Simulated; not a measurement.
System: CeMg3, space group Fm-3m, 4 atoms in the cell, BiF3 type.

```
Ce Mg
1.0
     0.00000    3.85489    3.85489
     3.85489    0.00000    3.85489
     3.85489    3.85489    0.00000
Ce Mg
1 3
Cartesian
  0.0000 0.0000 0.0000
  3.8549 3.8549 3.8549
  1.9274 1.9274 1.9274
  5.7823 5.7823 5.7823
```

Computed with an electronic-structure code: DFT PBE+U, scalar-relativistic, plane waves, PAW, Ueff = 5 eV on Ce f, spin-polarised, 8×8×8 k mesh, Gaussian smearing of 0.05 eV.

How will the Ce f shell be filled?

Counting eigenvalues over 0.6 as filled, Ce has 1 filled f state (f¹), 1 up and 0 down; the eigenvalues sum to 1.0.

The run may have settled in a state above the lowest, so this need not be the ground state.

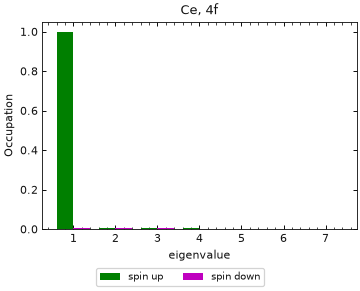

Eigenvalues of the local occupation matrix of the f shell (Löwdin-orthogonalised atomic projectors).

The PBE+U single point behind this (4 atoms in its input) took 11 s of wall time on 2 threads of Arm Neoverse V2, with a peak memory of 0.54 GiB. The host was shared, so the time is rough. The program was a development build.
